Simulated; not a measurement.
# What YSb (model cell, started as CsCl type) distorts into, part 3 of 3

Which phase does YSb (model cell, started as CsCl type) fall into along its unstable mode, and how much energy does it gain?

DFT PBE, scalar-relativistic, plane waves, PAW.

So far. Step 5 (Energy along the mode, all amplitudes (two of the runs …): The lowest of the steps tried is at 0.22 Å, 8.90 meV/atom below the parent; the bottom of the well need not coincide with a step. Step 7 (The new phase in its own primitive cell): The largest force component left is 0.56 meV/Å and the pressure is 0.000 GPa, within the tolerances set. The cell now holds 27.39 Å³/atom. The relaxed cell has a, b, c = 7.926, 4.006, 3.451 Å (conventional setting).

The structure was built from a prototype and need not be the compound's stable phase.

### 8. Modes of the new phase, k-mesh 6×10×12

A relaxed structure may still be a saddle point, so its zone-centre modes are computed. No field response is asked, since the mesh shows no gap.

The input, input.yaml:

```yaml
crystal:
  lattice:
    - [7.9255529403, 0.0, 0.0]
    - [0.0, 4.0058558685, 0.0]
    - [0.0, 0.0, 3.4514815929]
  atoms:
    - { symbol: "Y", position: [0.75, 0.0, 0.9112198348] }
    - { symbol: "Y", position: [0.25, 0.0, 0.0887801652] }
    - { symbol: Sb, position: [0.5, 0.5, 0.5] }
    - { symbol: Sb, position: [0.0, 0.5, 0.5] }
kpoints:
  mp_grid: { grid: [6, 10, 12] }
hamiltonian:
  xc: pbe
scf:
  occupations: { method: methfessel_paxton, width: 0.2 }
output:
  eigenvalues: true
phonons:
  method: dfpt
```

Started as:

```sh
dft run input.yaml --threads 4 --pin off --max-ram 7168MiB --backend cpu --events-out ev --progress --plain --runs-dir out
```

Numbers of over 12 decimals in the logs are rounded to 6 here.

Log:

```text
zone centre: on kpoints.mp_grid the ground state, and the responses unless they are solved on pairs of k-points, stand on 228 of the mesh's 720 k-points, reduced under 2 symmetry operations, with k and −k counted as one. Each operation leaves every solved displacement unchanged or reverses it
[...]
Crystal: 4 atoms, lattice volume = 109.580 Å³
Basis set: ecut = 420 eV, 2145 PW (Γ), exchange–correlation on 108×54×48 points (8 copies of the dense FFT grid, shifted against one another)
Bands: 32, of which v1, the nominal top of the filled ones, is band 26 counted from 1 (25 counted from 0)
Symmetry: 8 space group operations
k-points: 228 of 720 (irreducible under 2 space group operations, time reversal used)
[...]
SCF iter   1: F=—  HF=-20669.788017 eV  |F-HF|=—  |Δ(HF+E_count)|=         —  Δρ=3.26e-3  dr2=1.40e-2  ethr=1.77e-3  ⟨swp⟩=6.0  Hψ=31055  notcnv=0
[...]
SCF iter   9: F=-20669.786067 eV  HF=-20669.786067 eV  |F-HF|=3.64e-12  |Δ(HF+E_count)|=  7.28e-12  S|Δr|=    0.00e0  Δρ=7.20e-8  dr2=6.95e-12  ethr=1.00e-12  ⟨swp⟩=6.0  Hψ=35492  notcnv=0
SCF 1 converged in 9 iterations: F = -20669.786067 eV  dr2 = 6.95e-12
[...]
DFPT response loops at Γ: preconditioner auto → Kerker (q_TF=auto, 2.410 Å⁻¹) (partly filled bands, converged f_vac=0.000); β = 1.00, the filter's whole step (`scf.mixing.beta` (0.50) is not read by the response loops under this deck's `scf.mixing.preconditioner`; to damp them name `kerker` or `kerker_dos`, under which they read `scf.mixing.beta`, and type it under 1.00, their step now; both keys bind the ground state too); Broyden in place of MSR1
SCF converged after 9 iterations
[...]
Free energy (F): -20669.786067 eV
[...]
Internal energy: -20669.787121 eV  (E = F + TS)
E sigma→0 (E₀):  -20669.786330 eV
Entropy (-TS):   0.001054 eV (0.264 meV/atom)
Fermi energy:    11.596431 eV
[...]
--- Band table (eV; the first three rows and the last of 228) ---
  k-point 0: bands = [... 22 lower, 10.8126, 10.9994, 11.0533, 11.1276, 11.1865, 12.6631, 13.8716, 14.0162, ... 2 higher]
  k-point 1: bands = [... 22 lower, 10.8167, 10.9052, 11.0294, 11.1623, 11.3171, 12.1116, 13.2453, 14.0343, ... 2 higher]
  k-point 2: bands = [... 22 lower, 10.2460, 10.9529, 10.9553, 11.0572, 11.1559, 11.7477, 12.9202, 14.0764, ... 2 higher]
  k-point 227: bands = [... 22 lower, 8.3941, 8.3941, 9.6365, 9.6365, 12.0489, 12.0489, 13.7834, 13.7834, ... 2 higher]
--- Phonons (Γ-DFPT): 6 representative perturbations + reference, on 228 of 720 k-points (Σ response iterations 18) ---
  k mesh reduced under 2 symmetry operations, with k and −k counted as one. Each operation leaves every solved displacement unchanged or reverses it
  ASR residual: 4.823e-5 → 0.000e0 eV/Å²; symmetrization residual: 4.111e-5 eV/Å²
  ASR residual per site (eV/Å²): 3.16e-5 3.16e-5 4.82e-5 4.82e-5
  Γ frequencies (cm⁻¹): 0.00 0.00 0.00 34.22 63.27 83.21 87.80 88.88 134.86 135.21 138.79 139.84
  non-analytic LO–TO correction: not included (Born effective charges unavailable; polar crystals: no LO–TO splitting at Γ)
```

It took 2.7 min on 4 threads of Arm Neoverse V1, shared host; peak memory 2.7 GiB; 10 min of CPU time.

This step gave:

| Property | Result |
| --- | --- |
| sum-rule residual before enforcement | 4.82e-5 eV/Å² |
| point group | mmm |
| highest optical mode at the zone centre (no LO-TO term) | 139.8 cm⁻¹ |
| lowest optical zone-centre mode | 34.22 cm⁻¹ |

Patterns of degenerate modes are one choice out of their space. The modes at Γ (shares of kinetic energy by element, %):

```
mode  frequency (cm⁻¹)  symmetry  Y %  Sb %
   1               0.0  acoustic   42    58
   2               0.0  acoustic   42    58
   3               0.0  acoustic   42    58
   4              34.2       B3u    5    95
   5              63.3        Ag  100     0
   6              83.2       B1u   42    58
   7              87.8        Au    0   100
   8              88.9       B3g  100     0
   9             134.9       B2u   58    42
  10             135.2       B1u   15    85
  11             138.8       B2g  100     0
  12             139.8       B3u   53    47
```

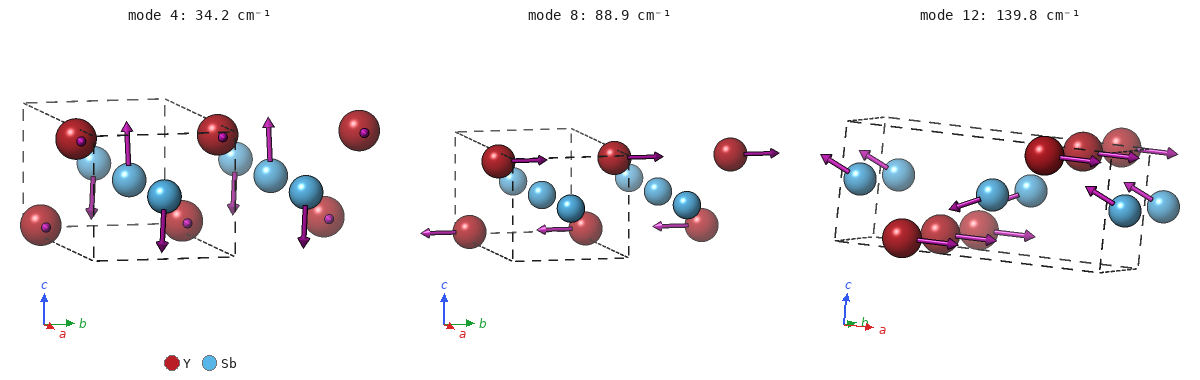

Displacement patterns of modes 4, 8 and 12 at Γ; arrows are exaggerated. 1×2×1 cells are drawn. Some periodic images of atoms are drawn too.

Before it was imposed, the acoustic sum rule was missed by 4.8e-5 eV/Å². Small misses are needed for a sound result but don't prove that mesh and cutoff are converged. The lowest optical mode is real, 34.2 cm⁻¹.

### 9. Summary of results

| Item | Value |
| --- | --- |
| unstable mode of the parent | q = (0, 0, -0.5), 73i cm⁻¹ |
| depth at the lowest point sampled | 8.90 meV/atom |
| largest atomic shift at that point | 0.22 Å |
| space group reached (within 0.01 Å) | Pmma |
| energy gained over the parent (first relaxation, on the mesh of the frozen mode) | 36.1 meV/atom |
| volume per atom, phase reached | 27.4 Å³ |
| lowest optical zone-centre mode, phase reached | 34.2 cm⁻¹ |
| highest optical mode at the zone centre (no LO-TO term), phase reached | 140 cm⁻¹ |

What this shows: Along this mode the structure falls into Pmma, 36.1 meV/atom below the parent. At the parent's cell the well is 8.903 meV/atom deep on the steps tried, with its lowest point at a shift of 0.22 Å. Relaxing atoms and cell changes the gain by +27.21 meV/atom against the lowest step (energies at zero smearing). Most of the total comes from this relaxation. The new phase has no imaginary mode at the zone centre of its cell; other wavevectors were not checked. Of the 4 patterns followed to their end from this parent, this one ends 158 meV/atom above the lowest, P6_3/mmc. Each path keeps the symmetry of its pattern, so a lower phase may lie along a pattern not tried. With no gap, or one that is small against the smearing, the frequencies hang on the k mesh and the smearing, most of all near Kohn anomalies. A semilocal functional can close a gap that the real compound would have, so the metallic treatment may be an artefact of the level. Spin-orbit coupling is left out, which can matter for the heavy elements here. A phonon run warned that its eigensolver left some bands unconverged in a pass. The starting cell was built on a prototype and not taken from a measurement, so the phase need not exist.

[Logs are printed without paths, hosts, clocks, repeated set-up lines and the standing remarks that a program may print on its own settings, such as how far it seeks lower states.]

[Hosts, paths, dates, database ids (printed as entryN), source tags and the programs' standing remarks are cut or masked in the printed files.]
